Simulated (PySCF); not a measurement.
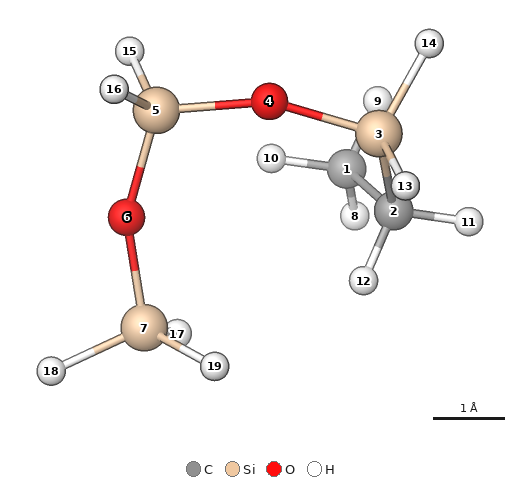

*The input geometry (ball-and-stick view, seen at a tilt; atoms are numbered from 1 in the order of the input).*

Bond lengths as drawn: C–C 1.53 Å, C–H 1.09 Å, C–Si 1.90 Å, H–Si 1.45 to 1.46 Å and O–Si 1.62 Å.

NMR shielding calculation of C₂H₁₂O₂Si₃

System: C₂H₁₂O₂Si₃, SMILES CC[SiH2]O[SiH2]O[SiH3].
Method: GIAO PBE0/pcSseg-1 NMR shielding, non-relativistic, gas phase (PySCF 2.14.0).

The geometry comes from this level: GFN2-xTB, NEB image 0 of 0 to 8. It belongs to a series of runs on one base structure; here: NEB image 0 of 0 to 8. Figures and captions count atoms from 1; the log counts them from 0 in places.

The input
```
{"job": {"kind": "nmr", "xc": "PBE0", "basis": "pcSseg-1", "pop": false}, "charge": 0, "multiplicity": 1}
C     -1.629600     1.002500    -0.902800
C     -1.711100     0.350500     0.474600
Si    -1.240200    -1.493700     0.455900
O      0.151900    -1.736200    -0.343200
Si     1.584100    -1.302700    -0.950800
O      2.165400     0.005900    -0.200900
Si     2.147600     1.234500     0.852100
H     -1.877800     2.062200    -0.848600
H     -2.318800     0.526000    -1.597300
H     -0.623000     0.907500    -1.305800
H     -2.722400     0.469800     0.867400
H     -1.049900     0.891500     1.155700
H     -1.034000    -1.987400     1.819100
H     -2.206600    -2.293200    -0.300300
H      1.385500    -0.926100    -2.344100
H      2.496000    -2.399800    -0.668100
H      1.281000     2.282300     0.310400
H      3.543600     1.659300     0.918600
H      1.648500     0.756400     2.142300
```

The first line tells a small driver script what to run in PySCF; the rest is the geometry in Å.

Machine: 1 CPU thread, shared host.

Command:
```bash
OMP_NUM_THREADS=1 python <driver script> task.json out
```

Log
```
coarse grid: 16656 points
cycle   1  E = -1101.5675859398  dE =  6.157e-01  |g| = 1.057e+00  |ddm| = 3.886e+00
cycle   2  E = -1101.2677486354  dE =  2.998e-01  |g| = 1.638e+00  |ddm| = 2.058e+00
cycle   3  E = -1101.7633640203  dE = -4.956e-01  |g| = 1.047e-01  |ddm| = 1.457e+00
cycle   4  E = -1101.7651356049  dE = -1.772e-03  |g| = 5.178e-02  |ddm| = 1.321e-01
cycle   5  E = -1101.7657916264  dE = -6.560e-04  |g| = 8.910e-03  |ddm| = 4.687e-02
cycle   6  E = -1101.7658096387  dE = -1.801e-05  |g| = 1.456e-03  |ddm| = 1.027e-02
cycle   7  E = -1101.7658099764  dE = -3.377e-07  |g| = 8.498e-04  |ddm| = 1.716e-03
final grid: 145080 points
cycle   8  E = -1101.8255073700  dE = -1.940e-05  |g| = 1.100e-02  |ddm| = 2.143e-02
cycle   9  E = -1101.8254825337  dE =  2.484e-05  |g| = 1.595e-02  |ddm| = 1.835e-02
cycle  10  E = -1101.8255303991  dE = -4.787e-05  |g| = 9.536e-04  |ddm| = 1.116e-02
cycle  11  E = -1101.8255305853  dE = -1.862e-07  |g| = 1.817e-04  |ddm| = 8.380e-04
cycle  12  E = -1101.8255305931  dE = -7.785e-09  |g| = 3.598e-05  |ddm| = 1.839e-04
cycle  13  E = -1101.8255305933  dE = -2.387e-10  |g| = 1.454e-05  |ddm| = 4.062e-05
```

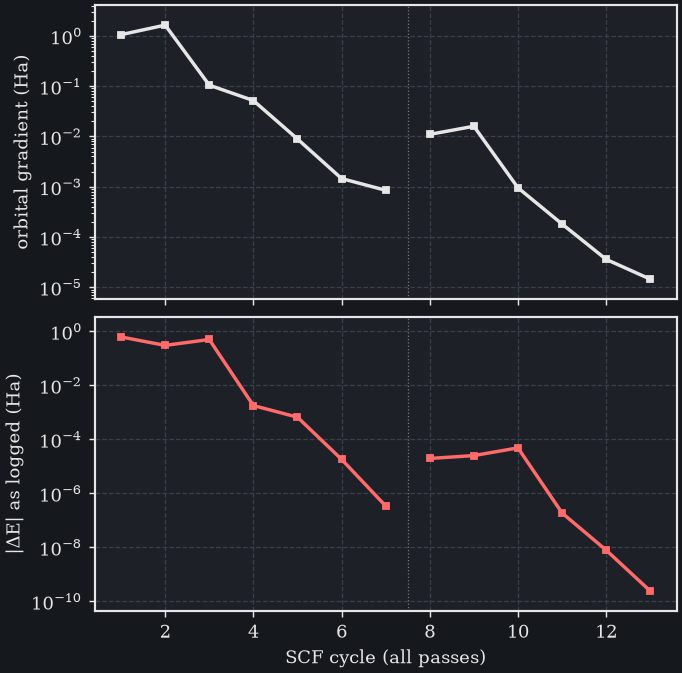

*Convergence of the self-consistent field: orbital gradient and size of the energy change against the SCF cycle. The dotted line marks the change from a coarse to the final integration grid.*

The first 7 cycles use a coarse grid, the final grid takes over at cycle 8, and the field converges after 13 cycles in all.

```
converged SCF energy = -1101.8255305933

GIAO shielding tensors (ppm)
atom      isotropic    diamagn.    paramagn.     s11        s22        s33       span
  0 C      176.745     250.552     -73.807    170.405    174.446    185.382     14.977
  1 C      175.150     256.930     -81.780    166.218    177.885    181.348     15.130
  2 Si     369.854     881.046    -511.192    322.593    374.825    412.145     89.553
  3 O      278.286     402.263    -123.977    232.177    252.628    350.055    117.878
  4 Si     397.344     880.828    -483.484    392.892    396.456    402.685      9.794
  5 O      295.039     401.877    -106.838    240.332    279.089    365.694    125.362
  6 Si     394.746     880.597    -485.852    359.415    364.225    460.598    101.183
  7 H       30.137      30.952      -0.814     25.610     27.314     37.489     11.879
  8 H       30.581      31.193      -0.612     26.455     27.964     37.324     10.869
  9 H       30.463      35.449      -4.986     25.633     30.189     35.568      9.935
 10 H       31.128      31.159      -0.030     26.282     28.890     38.214     11.932
 11 H       30.481      36.223      -5.741     27.237     28.206     36.001      8.763
 12 H       26.404      30.144      -3.740     22.879     24.746     31.588      8.709
 13 H       26.621      29.523      -2.902     22.721     25.014     32.128      9.407
 14 H       26.714      30.494      -3.780     23.622     24.454     32.067      8.445
 15 H       26.767      28.347      -1.580     22.797     24.517     32.986     10.189
 16 H       26.507      31.998      -5.491     22.878     26.376     30.267      7.389
 17 H       26.542      28.499      -1.957     22.862     24.689     32.075      9.213
 18 H       26.484      31.571      -5.088     23.532     25.346     30.572      7.040
```

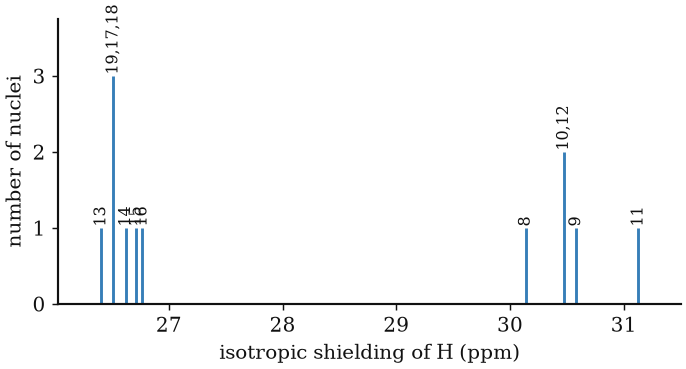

*Isotropic shieldings of the hydrogen nuclei in this fixed geometry, labelled by atom number; shielding grows to the right, so chemical shift grows to the left.*

The least shielded is H13 (26.4 ppm), the most shielded H11 (31.1 ppm).

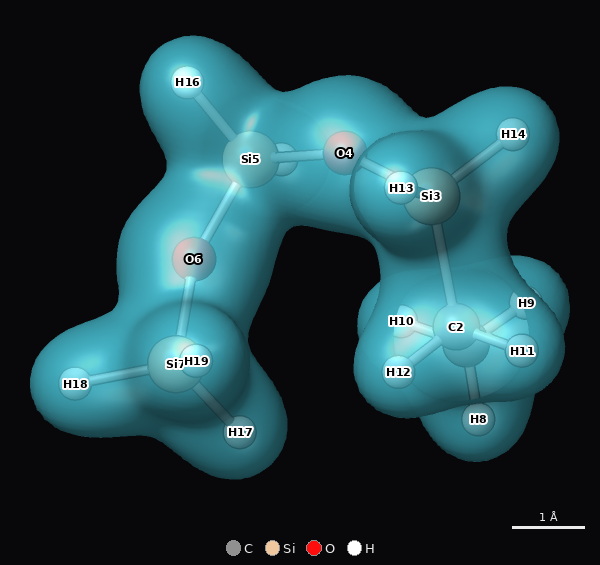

*Isosurface of the total electron density at 0.2 e/Å³ (cyan), seen face on.*

At this value the surface is in one piece. On the grid the lowest density along these lines, outside the cores, is 1.6 e/Å³ (C–C, 1.53 Å), 0.99 e/Å³ (Si–O, 1.62 Å), 0.79 e/Å³ (C–Si, 1.90 Å) and 1.9 e/Å³ (C–H, 1.09 Å).

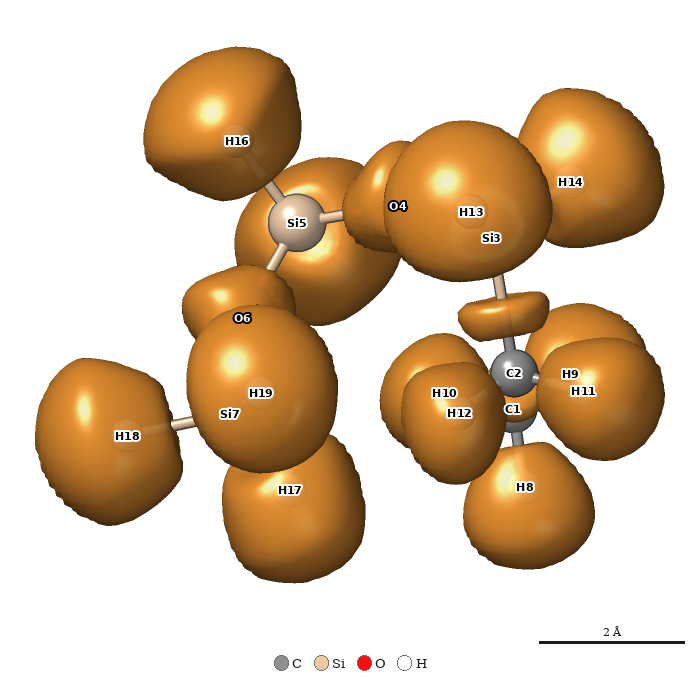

*Isosurface of the electron localisation function at 0.8 (orange), seen face on. Core shells and regions of very low density are left out.*

Profiles from the grid: C–C (1.53 Å): the ELF peaks at about 0.95 between the atoms, which marks localised, shared-pair bonding.

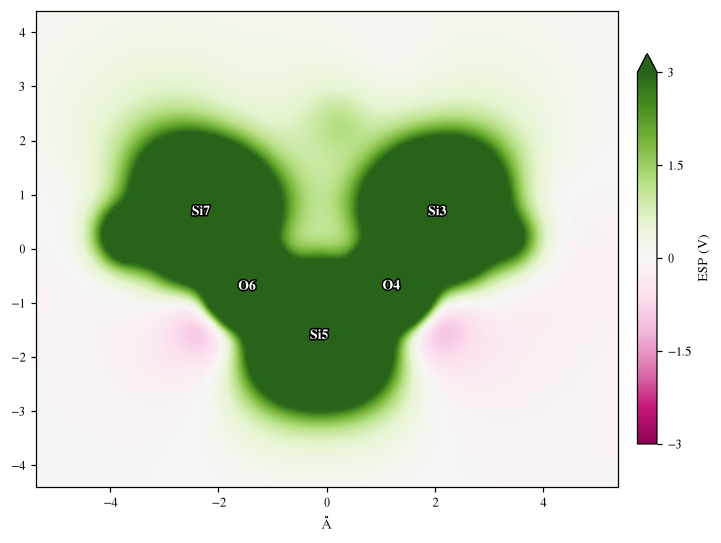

*Electrostatic potential on the plane of atoms Si5, O6 and Si7.*

The section cuts through Si and O sites.

Results in brief

| quantity | value |
| --- | --- |
| outcome | converged |
| total energy | −1101.825531 hartree |
| HOMO | −8.15 eV |
| LUMO | 0.23 eV |
| dipole moment | 1.29 D |
| isotropic shielding, C | 175.2 to 176.7 ppm |
| isotropic shielding, Si | 369.9 to 397.3 ppm |
| isotropic shielding, O | 278.3 to 295.0 ppm |
| isotropic shielding, H | 26.4 to 31.1 ppm |
| wall time | 79 s |
| peak memory | 0.92 GiB |

Hardware used: one thread of AMD EPYC. The machine was shared with other jobs.
